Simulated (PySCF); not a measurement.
**C$_{2}$H$_{10}$OSi$_{4}$ (SMILES C#C[SiH2][SiH2][SiH2]O[SiH3]): density, localisation and related maps**

Input

```
{"job": {"kind": "nmr", "xc": "PBE0", "basis": "pcSseg-1"}, "charge": 0, "multiplicity": 1}
C     -4.268360     0.743764     1.127765
C     -3.182494     0.895905     0.633395
Si    -1.504574     1.084071    -0.129950
Si    -0.675761    -0.980022    -0.815958
Si     1.155554    -1.756061     0.348661
O      2.327686    -0.638876     0.162696
Si     3.120544     0.722477    -0.176558
H     -5.220054     0.620965     1.560913
H     -0.677477     1.724485     0.907200
H     -1.693965     2.078545    -1.199228
H     -1.749405    -1.990031    -0.766219
H     -0.380350    -0.886091    -2.261394
H      1.798496    -2.994711    -0.103220
H      0.965251    -1.847024     1.802452
H      2.548288     1.267934    -1.409176
H      4.518321     0.335506    -0.341162
H      2.911304     1.631195     0.948797
```

Command:

```sh
OMP_NUM_THREADS=1 python probes_run.py task.json out
```

Geometry: GFN2-xTB.

Level of theory: PySCF 2.14.0, PBE0/pcSseg-1, SCF density, gas phase, non-relativistic.

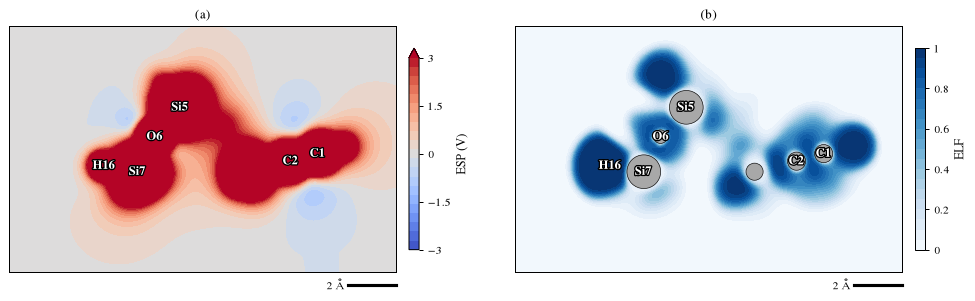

Figure 1. (a) molecular electrostatic potential; (b) electron localisation function on the plane of atoms O6, Si7 and H16. Grey discs cover the atomic cores in the ELF map.

Q: Interpret the plot.

A: Atoms in the plane: C, Si, O and H. C–C (1.20 Å): the ELF peaks at about 0.85 between the atoms: a multiple bond. Si–O (1.61 Å): the ELF peaks at about 0.85 between the atoms; a short, strongly polar bond. Si–H (1.46 Å): the ELF climbs to about 1 towards the hydrogen, as it does in any bond to H. In this plane, outside the dense part of the molecule, the potential is most negative (−0.9 V) near C2.

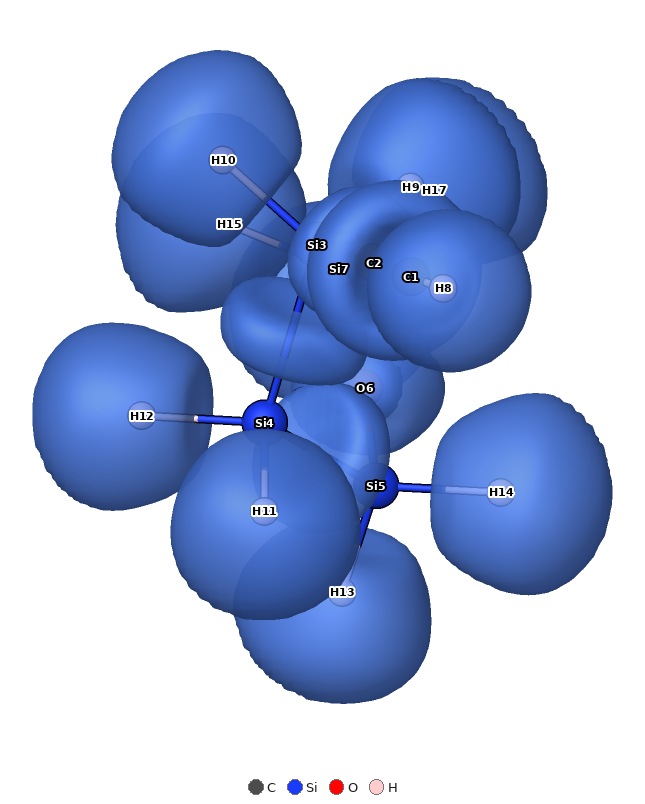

Figure 2. Isosurface of the electron localisation function at 0.75 (blue), seen at an oblique angle. Only the valence region is drawn (cores and ρ < 0.01 e/Å³ removed).

Q: Describe the localisation domains.

A: The surface consists of one region between bonded C–C atoms (shared pairs), one region between bonded C–Si atoms (shared pairs), two regions between bonded Si–Si atoms (shared pairs), ten regions around hydrogen nuclei and one region on O in which the atom's valence shell and bonds are merged.

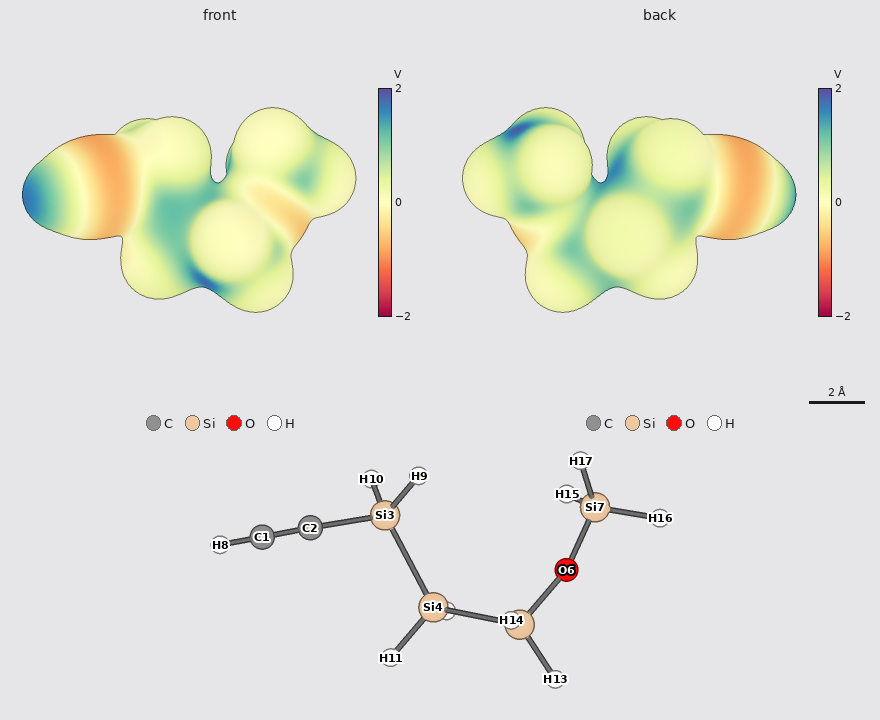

Figure 3. The electrostatic potential painted on the density surface at 0.002 e/bohr³, seen from the front and from behind; the colour scale runs from red (negative) to blue (positive). The bare structure is drawn below in the same view.

Q: Which sites attract a positive test charge, and which a negative one?

A: A positive charge is drawn to the negative regions and a negative charge to the positive ones. The most negative region (about −0.8 V) lies over C1 and C2, the most positive (about +1.7 V) over Si5 and Si7.

Q: How polar is the molecule by this calculation?

A: Its dipole moment is 0.25 D.

The PBE0/pcSseg-1 NMR shielding run behind this (17 atoms in its input) took 49 s of wall time on one thread of Arm Neoverse V1, with a peak memory of 0.86 GiB. The host was shared, so the time is rough.
